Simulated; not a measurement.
# Molecular dynamics of CH$_{5}$BrF$_{2}$Si (part 1 of 3)

CH$_{5}$BrF$_{2}$Si, computed with RKS r2SCAN-D4/def2-SVP.

It belongs to a series of runs on one base structure; here: dynamics from the highest image of the converged band.

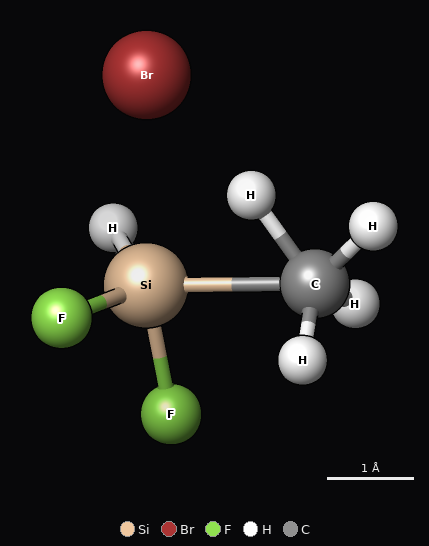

The structure as given in the input (ball-and-stick view, seen at a tilt).

**Input**
```yaml
crystal:
  periodic: [false, false, false]
  atoms:
    - { symbol: Si, position_ang: [-0.881852, 0.126348, -0.475151] }
    - { symbol: Br, position_ang: [-0.441736, -2.453501, -0.169379] }
    - { symbol: F, position_ang: [-0.613275, -0.096916, -2.045839] }
    - { symbol: F, position_ang: [-0.942189, 1.760735, -0.455969] }
    - { symbol: H, position_ang: [-2.123702, -0.180918, 0.24159] }
    - { symbol: H, position_ang: [0.413773, -0.859522, 0.301008] }
    - { symbol: C, position_ang: [0.926126, 0.286332, 0.542831] }
    - { symbol: H, position_ang: [1.718757, -0.377026, 0.935258] }
    - { symbol: H, position_ang: [0.562923, 0.900417, 1.37757] }
    - { symbol: H, position_ang: [1.381176, 0.894152, -0.251919] }
basis:
  gaussian: { orbitals: def2-SVP }
hamiltonian:
  xc: r2scan
  dispersion: d4
md:
  timestep: 0.5
  n_steps: 200
  ensemble: nve
  temperature: 100.0
  initial_velocities: maxwell_boltzmann
  seed: 3864
```

Run on 4 threads of Arm Neoverse N1, 16 GiB of memory available, shared host.

Command:
```bash
dft run input.yaml --threads 4 --pin off --max-ram 5120MiB --backend cpu --events-out ev --progress --plain --runs-dir out
```

**Output**
```
Engine: dft, aarch64-unknown-linux-gnu
Functional definition: r2SCAN
  parameter k0 = 0.174
  parameter k1 = 0.065
  parameter a1 = 4.9479
  exchange = r2scan_x(k0 = k0, k1 = k1, a1 = a1)
  correlation = r2scan_c
1285 factors; their error is unknown
mean field evaluation 1: about -84452.5777 eV, gradient 5.6e1 eV
mean field evaluation 2: about -84445.9547 eV, gradient 8.1e1 eV
mean field evaluation 4: about -84458.5115 eV, gradient 3.1e0 eV
mean field evaluation 8: about -84458.4212 eV, gradient 1.8e-1 eV
mean field evaluation 16: about -84458.4213 eV, gradient 1.9e-5 eV
mean field -84458.42126323 eV, -3103.7897334496 hartree, gradient 1.9e-5 eV, S^2 0.000000; 0 other end points of the search recorded, 0 dependent functions left out
the calculation of the forces begins
reference -84458.42127159 eV, -3103.7897337569 hartree; 39, 39 occupied and 78, 78 virtual orbitals, 1285 factors
md step     0: t =     0.00 fs  T =   100.0 K  F+E_penalty+E_count = -84458.47513397 eV  E_kin = 0.103408 eV  conserved = -84458.37172597 eV  (28 SCF iters)
these checks for a lower state are left out or cut short: starts, cluster_reference, orbital_swaps, neighbouring_geometries, increment
1285 factors; their error is unknown
mean field -84458.41917104 eV, -3103.7896565631 hartree, gradient 2.6e-5 eV, S^2 0.000000; 0 other end points of the search recorded, 0 dependent functions left out
the calculation of the forces begins
reference -84458.41917941 eV, -3103.7896568707 hartree; 39, 39 occupied and 78, 78 virtual orbitals, 1285 factors
md step     1: t =     0.50 fs  T =    98.0 K  F+E_penalty+E_count = -84458.47305384 eV  E_kin = 0.101366 eV  conserved = -84458.37168821 eV  (31 SCF iters)
[... from here on the SCF iterations and repeated set-up lines of each step are left out, up to the last step ...]
md step     2: t =     1.00 fs  T =    92.5 K  F+E_penalty+E_count = -84458.46729129 eV  E_kin = 0.095688 eV  conserved = -84458.37160365 eV  (31 SCF iters)
md step     3: t =     1.50 fs  T =    84.8 K  F+E_penalty+E_count = -84458.45915006 eV  E_kin = 0.087652 eV  conserved = -84458.37149765 eV  (31 SCF iters)
md step     4: t =     2.00 fs  T =    76.3 K  F+E_penalty+E_count = -84458.45027885 eV  E_kin = 0.078880 eV  conserved = -84458.37139935 eV  (31 SCF iters)
md step     5: t =     2.50 fs  T =    68.5 K  F+E_penalty+E_count = -84458.44221661 eV  E_kin = 0.070884 eV  conserved = -84458.37133267 eV  (31 SCF iters)
md step     6: t =     3.00 fs  T =    62.6 K  F+E_penalty+E_count = -84458.43601375 eV  E_kin = 0.064703 eV  conserved = -84458.37131043 eV  (30 SCF iters)
md step     7: t =     3.50 fs  T =    58.7 K  F+E_penalty+E_count = -84458.43202165 eV  E_kin = 0.060689 eV  conserved = -84458.37133299 eV  (31 SCF iters)
md step     8: t =     4.00 fs  T =    56.6 K  F+E_penalty+E_count = -84458.42988786 eV  E_kin = 0.058499 eV  conserved = -84458.37138842 eV  (31 SCF iters)
md step     9: t =     4.50 fs  T =    55.4 K  F+E_penalty+E_count = -84458.42874669 eV  E_kin = 0.057291 eV  conserved = -84458.37145564 eV  (31 SCF iters)
md step    10: t =     5.00 fs  T =    54.2 K  F+E_penalty+E_count = -84458.42754949 eV  E_kin = 0.056039 eV  conserved = -84458.37151087 eV  (31 SCF iters)
md step    11: t =     5.50 fs  T =    52.1 K  F+E_penalty+E_count = -84458.42544237 eV  E_kin = 0.053909 eV  conserved = -84458.37153357 eV  (30 SCF iters)
md step    12: t =     6.00 fs  T =    48.9 K  F+E_penalty+E_count = -84458.42208687 eV  E_kin = 0.050573 eV  conserved = -84458.37151347 eV  (31 SCF iters)
md step    13: t =     6.50 fs  T =    44.8 K  F+E_penalty+E_count = -84458.41781736 eV  E_kin = 0.046362 eV  conserved = -84458.37145573 eV  (31 SCF iters)
md step    14: t =     7.00 fs  T =    40.8 K  F+E_penalty+E_count = -84458.41355979 eV  E_kin = 0.042181 eV  conserved = -84458.37137900 eV  (31 SCF iters)
md step    15: t =     7.50 fs  T =    37.9 K  F+E_penalty+E_count = -84458.41052028 eV  E_kin = 0.039207 eV  conserved = -84458.37131321 eV  (31 SCF iters)
md step    16: t =     8.00 fs  T =    37.2 K  F+E_penalty+E_count = -84458.40972920 eV  E_kin = 0.038444 eV  conserved = -84458.37128473 eV  (31 SCF iters)
md step    17: t =     8.50 fs  T =    39.0 K  F+E_penalty+E_count = -84458.41163217 eV  E_kin = 0.040326 eV  conserved = -84458.37130568 eV  (31 SCF iters)
md step    18: t =     9.00 fs  T =    43.1 K  F+E_penalty+E_count = -84458.41590462 eV  E_kin = 0.044537 eV  conserved = -84458.37136781 eV  (29 SCF iters)
md step    19: t =     9.50 fs  T =    48.5 K  F+E_penalty+E_count = -84458.42157877 eV  E_kin = 0.050132 eV  conserved = -84458.37144714 eV  (31 SCF iters)
md step    20: t =    10.00 fs  T =    54.1 K  F+E_penalty+E_count = -84458.42741798 eV  E_kin = 0.055905 eV  conserved = -84458.37151318 eV  (31 SCF iters)
md step    21: t =    10.50 fs  T =    58.8 K  F+E_penalty+E_count = -84458.43237327 eV  E_kin = 0.060828 eV  conserved = -84458.37154527 eV  (31 SCF iters)
md step    22: t =    11.00 fs  T =    62.3 K  F+E_penalty+E_count = -84458.43591910 eV  E_kin = 0.064382 eV  conserved = -84458.37153669 eV  (31 SCF iters)
md step    23: t =    11.50 fs  T =    64.5 K  F+E_penalty+E_count = -84458.43816363 eV  E_kin = 0.066667 eV  conserved = -84458.37149621 eV  (31 SCF iters)
md step    24: t =    12.00 fs  T =    66.0 K  F+E_penalty+E_count = -84458.43971956 eV  E_kin = 0.068277 eV  conserved = -84458.37144222 eV  (31 SCF iters)
md step    25: t =    12.50 fs  T =    67.7 K  F+E_penalty+E_count = -84458.44141892 eV  E_kin = 0.070024 eV  conserved = -84458.37139539 eV  (31 SCF iters)
md step    26: t =    13.00 fs  T =    70.2 K  F+E_penalty+E_count = -84458.44398997 eV  E_kin = 0.072618 eV  conserved = -84458.37137155 eV  (31 SCF iters)
md step    27: t =    13.50 fs  T =    73.9 K  F+E_penalty+E_count = -84458.44780659 eV  E_kin = 0.076429 eV  conserved = -84458.37137733 eV  (31 SCF iters)
md step    28: t =    14.00 fs  T =    78.7 K  F+E_penalty+E_count = -84458.45277897 eV  E_kin = 0.081369 eV  conserved = -84458.37140969 eV  (31 SCF iters)
md step    29: t =    14.50 fs  T =    84.1 K  F+E_penalty+E_count = -84458.45840005 eV  E_kin = 0.086943 eV  conserved = -84458.37145730 eV  (31 SCF iters)
md step    30: t =    15.00 fs  T =    89.4 K  F+E_penalty+E_count = -84458.46392293 eV  E_kin = 0.092419 eV  conserved = -84458.37150424 eV  (31 SCF iters)
md step    31: t =    15.50 fs  T =    93.9 K  F+E_penalty+E_count = -84458.46861493 eV  E_kin = 0.097081 eV  conserved = -84458.37153385 eV  (31 SCF iters)
md step    32: t =    16.00 fs  T =    97.2 K  F+E_penalty+E_count = -84458.47202439 eV  E_kin = 0.100492 eV  conserved = -84458.37153281 eV  (31 SCF iters)
md step    33: t =    16.50 fs  T =    99.3 K  F+E_penalty+E_count = -84458.47419018 eV  E_kin = 0.102695 eV  conserved = -84458.37149516 eV  (31 SCF iters)
md step    34: t =    17.00 fs  T =   100.9 K  F+E_penalty+E_count = -84458.47572475 eV  E_kin = 0.104298 eV  conserved = -84458.37142712 eV  (30 SCF iters)
md step    35: t =    17.50 fs  T =   102.9 K  F+E_penalty+E_count = -84458.47771169 eV  E_kin = 0.106365 eV  conserved = -84458.37134682 eV  (30 SCF iters)
md step    36: t =    18.00 fs  T =   106.5 K  F+E_penalty+E_count = -84458.48141383 eV  E_kin = 0.110132 eV  conserved = -84458.37128156 eV  (30 SCF iters)
md step    37: t =    18.50 fs  T =   112.8 K  F+E_penalty+E_count = -84458.48785514 eV  E_kin = 0.116599 eV  conserved = -84458.37125633 eV  (29 SCF iters)
md step    38: t =    19.00 fs  T =   122.0 K  F+E_penalty+E_count = -84458.49743116 eV  E_kin = 0.126146 eV  conserved = -84458.37128469 eV  (30 SCF iters)
md step    39: t =    19.50 fs  T =   133.8 K  F+E_penalty+E_count = -84458.50971061 eV  E_kin = 0.138350 eV  conserved = -84458.37136070 eV  (30 SCF iters)
md step    40: t =    20.00 fs  T =   147.1 K  F+E_penalty+E_count = -84458.52353777 eV  E_kin = 0.152078 eV  conserved = -84458.37146001 eV  (30 SCF iters)
md step    41: t =    20.50 fs  T =   160.4 K  F+E_penalty+E_count = -84458.53740969 eV  E_kin = 0.165860 eV  conserved = -84458.37154985 eV  (30 SCF iters)
md step    42: t =    21.00 fs  T =   172.5 K  F+E_penalty+E_count = -84458.54997760 eV  E_kin = 0.178374 eV  conserved = -84458.37160336 eV  (30 SCF iters)
md step    43: t =    21.50 fs  T =   182.6 K  F+E_penalty+E_count = -84458.56046795 eV  E_kin = 0.188860 eV  conserved = -84458.37160803 eV  (29 SCF iters)
md step    44: t =    22.00 fs  T =   190.8 K  F+E_penalty+E_count = -84458.56887586 eV  E_kin = 0.197306 eV  conserved = -84458.37156983 eV  (30 SCF iters)
md step    45: t =    22.50 fs  T =   197.6 K  F+E_penalty+E_count = -84458.57588104 eV  E_kin = 0.204373 eV  conserved = -84458.37150770 eV  (30 SCF iters)
md step    46: t =    23.00 fs  T =   204.2 K  F+E_penalty+E_count = -84458.58255443 eV  E_kin = 0.211109 eV  conserved = -84458.37144529 eV  (30 SCF iters)
md step    47: t =    23.50 fs  T =   211.4 K  F+E_penalty+E_count = -84458.58998365 eV  E_kin = 0.218581 eV  conserved = -84458.37140236 eV  (30 SCF iters)
md step    48: t =    24.00 fs  T =   220.1 K  F+E_penalty+E_count = -84458.59895363 eV  E_kin = 0.227564 eV  conserved = -84458.37138972 eV  (30 SCF iters)
md step    49: t =    24.50 fs  T =   230.5 K  F+E_penalty+E_count = -84458.60977177 eV  E_kin = 0.238365 eV  conserved = -84458.37140664 eV  (30 SCF iters)
md step    50: t =    25.00 fs  T =   242.6 K  F+E_penalty+E_count = -84458.62226837 eV  E_kin = 0.250825 eV  conserved = -84458.37144336 eV  (30 SCF iters)
md step    51: t =    25.50 fs  T =   255.7 K  F+E_penalty+E_count = -84458.63594044 eV  E_kin = 0.264455 eV  conserved = -84458.37148512 eV  (30 SCF iters)
md step    52: t =    26.00 fs  T =   269.5 K  F+E_penalty+E_count = -84458.65017725 eV  E_kin = 0.278660 eV  conserved = -84458.37151727 eV  (30 SCF iters)
md step    53: t =    26.50 fs  T =   283.3 K  F+E_penalty+E_count = -84458.66449359 eV  E_kin = 0.292965 eV  conserved = -84458.37152830 eV  (30 SCF iters)
md step    54: t =    27.00 fs  T =   297.1 K  F+E_penalty+E_count = -84458.67871049 eV  E_kin = 0.307196 eV  conserved = -84458.37151438 eV  (30 SCF iters)
md step    55: t =    27.50 fs  T =   311.0 K  F+E_penalty+E_count = -84458.69302696 eV  E_kin = 0.321547 eV  conserved = -84458.37147951 eV  (30 SCF iters)
md step    56: t =    28.00 fs  T =   325.4 K  F+E_penalty+E_count = -84458.70795957 eV  E_kin = 0.336523 eV  conserved = -84458.37143690 eV  (30 SCF iters)
md step    57: t =    28.50 fs  T =   341.1 K  F+E_penalty+E_count = -84458.72414696 eV  E_kin = 0.352743 eV  conserved = -84458.37140434 eV  (29 SCF iters)
md step    58: t =    29.00 fs  T =   358.5 K  F+E_penalty+E_count = -84458.74207458 eV  E_kin = 0.370675 eV  conserved = -84458.37139962 eV  (30 SCF iters)
md step    59: t =    29.50 fs  T =   377.5 K  F+E_penalty+E_count = -84458.76180999 eV  E_kin = 0.390378 eV  conserved = -84458.37143190 eV  (30 SCF iters)
md step    60: t =    30.00 fs  T =   397.8 K  F+E_penalty+E_count = -84458.78286656 eV  E_kin = 0.411370 eV  conserved = -84458.37149668 eV  (30 SCF iters)
md step    61: t =    30.50 fs  T =   418.4 K  F+E_penalty+E_count = -84458.80427346 eV  E_kin = 0.432696 eV  conserved = -84458.37157729 eV  (30 SCF iters)
md step    62: t =    31.00 fs  T =   438.3 K  F+E_penalty+E_count = -84458.82484156 eV  E_kin = 0.453193 eV  conserved = -84458.37164873 eV  (30 SCF iters)
md step    63: t =    31.50 fs  T =   456.3 K  F+E_penalty+E_count = -84458.84353543 eV  E_kin = 0.471846 eV  conserved = -84458.37168992 eV  (30 SCF iters)
md step    64: t =    32.00 fs  T =   472.0 K  F+E_penalty+E_count = -84458.85979528 eV  E_kin = 0.488104 eV  conserved = -84458.37169152 eV  (30 SCF iters)
md step    65: t =    32.50 fs  T =   485.5 K  F+E_penalty+E_count = -84458.87368602 eV  E_kin = 0.502028 eV  conserved = -84458.37165769 eV  (30 SCF iters)
md step    66: t =    33.00 fs  T =   497.3 K  F+E_penalty+E_count = -84458.88583084 eV  E_kin = 0.514227 eV  conserved = -84458.37160412 eV  (30 SCF iters)
md step    67: t =    33.50 fs  T =   508.3 K  F+E_penalty+E_count = -84458.89717087 eV  E_kin = 0.525622 eV  conserved = -84458.37154898 eV  (30 SCF iters)
md step    68: t =    34.00 fs  T =   519.5 K  F+E_penalty+E_count = -84458.90866782 eV  E_kin = 0.537160 eV  conserved = -84458.37150809 eV  (29 SCF iters)
md step    69: t =    34.50 fs  T =   531.5 K  F+E_penalty+E_count = -84458.92105457 eV  E_kin = 0.549567 eV  conserved = -84458.37148786 eV  (30 SCF iters)
md step    70: t =    35.00 fs  T =   544.7 K  F+E_penalty+E_count = -84458.93471598 eV  E_kin = 0.563228 eV  conserved = -84458.37148838 eV  (29 SCF iters)
md step    71: t =    35.50 fs  T =   559.1 K  F+E_penalty+E_count = -84458.94969515 eV  E_kin = 0.578193 eV  conserved = -84458.37150192 eV  (30 SCF iters)
md step    72: t =    36.00 fs  T =   574.7 K  F+E_penalty+E_count = -84458.96580186 eV  E_kin = 0.594283 eV  conserved = -84458.37151878 eV  (30 SCF iters)
md step    73: t =    36.50 fs  T =   591.1 K  F+E_penalty+E_count = -84458.98276019 eV  E_kin = 0.611229 eV  conserved = -84458.37153094 eV  (30 SCF iters)
md step    74: t =    37.00 fs  T =   608.1 K  F+E_penalty+E_count = -84459.00034564 eV  E_kin = 0.628814 eV  conserved = -84458.37153152 eV  (30 SCF iters)
md step    75: t =    37.50 fs  T =   625.7 K  F+E_penalty+E_count = -84459.01850031 eV  E_kin = 0.646985 eV  conserved = -84458.37151558 eV  (30 SCF iters)
md step    76: t =    38.00 fs  T =   644.0 K  F+E_penalty+E_count = -84459.03741327 eV  E_kin = 0.665929 eV  conserved = -84458.37148394 eV  (30 SCF iters)
md step    77: t =    38.50 fs  T =   663.5 K  F+E_penalty+E_count = -84459.05752841 eV  E_kin = 0.686090 eV  conserved = -84458.37143832 eV  (29 SCF iters)
md step    78: t =    39.00 fs  T =   684.8 K  F+E_penalty+E_count = -84459.07950651 eV  E_kin = 0.708122 eV  conserved = -84458.37138463 eV  (30 SCF iters)
md step    79: t =    39.50 fs  T =   708.6 K  F+E_penalty+E_count = -84459.10410346 eV  E_kin = 0.732763 eV  conserved = -84458.37134065 eV  (29 SCF iters)
md step    80: t =    40.00 fs  T =   735.5 K  F+E_penalty+E_count = -84459.13193205 eV  E_kin = 0.760611 eV  conserved = -84458.37132121 eV  (29 SCF iters)
md step    81: t =    40.50 fs  T =   765.8 K  F+E_penalty+E_count = -84459.16321705 eV  E_kin = 0.791876 eV  conserved = -84458.37134101 eV  (29 SCF iters)
md step    82: t =    41.00 fs  T =   799.0 K  F+E_penalty+E_count = -84459.19760035 eV  E_kin = 0.826201 eV  conserved = -84458.37139978 eV  (29 SCF iters)
md step    83: t =    41.50 fs  T =   834.2 K  F+E_penalty+E_count = -84459.23411272 eV  E_kin = 0.862615 eV  conserved = -84458.37149794 eV  (29 SCF iters)
md step    84: t =    42.00 fs  T =   870.0 K  F+E_penalty+E_count = -84459.27122751 eV  E_kin = 0.899608 eV  conserved = -84458.37161992 eV  (29 SCF iters)
md step    85: t =    42.50 fs  T =   904.6 K  F+E_penalty+E_count = -84459.30712242 eV  E_kin = 0.935386 eV  conserved = -84458.37173625 eV  (29 SCF iters)
md step    86: t =    43.00 fs  T =   936.3 K  F+E_penalty+E_count = -84459.34007952 eV  E_kin = 0.968246 eV  conserved = -84458.37183303 eV  (29 SCF iters, 3 dispersion substeps)
md step    87: t =    43.50 fs  T =   964.0 K  F+E_penalty+E_count = -84459.36874225 eV  E_kin = 0.996843 eV  conserved = -84458.37189943 eV  (29 SCF iters, 3 dispersion substeps)
md step    88: t =    44.00 fs  T =   986.8 K  F+E_penalty+E_count = -84459.39231443 eV  E_kin = 1.020396 eV  conserved = -84458.37191841 eV  (29 SCF iters, 3 dispersion substeps)
md step    89: t =    44.50 fs  T =  1004.6 K  F+E_penalty+E_count = -84459.41070591 eV  E_kin = 1.038802 eV  conserved = -84458.37190350 eV  (29 SCF iters, 3 dispersion substeps)
md step    90: t =    45.00 fs  T =  1017.8 K  F+E_penalty+E_count = -84459.42438871 eV  E_kin = 1.052523 eV  conserved = -84458.37186542 eV  (28 SCF iters, 3 dispersion substeps)
md step    91: t =    45.50 fs  T =  1027.4 K  F+E_penalty+E_count = -84459.43421779 eV  E_kin = 1.062408 eV  conserved = -84458.37180969 eV  (29 SCF iters, 3 dispersion substeps)
md step    92: t =    46.00 fs  T =  1034.3 K  F+E_penalty+E_count = -84459.44128429 eV  E_kin = 1.069533 eV  conserved = -84458.37175124 eV  (29 SCF iters, 3 dispersion substeps)
md step    93: t =    46.50 fs  T =  1039.6 K  F+E_penalty+E_count = -84459.44668373 eV  E_kin = 1.074982 eV  conserved = -84458.37170197 eV  (30 SCF iters, 3 dispersion substeps)
```

The r2SCAN-D4/def2-SVP dynamics run behind this (10 atoms in its input) took 13 min (wall time) on 4 threads of Arm Neoverse N1. The machine was shared, so the time is rough. The program was a development build.
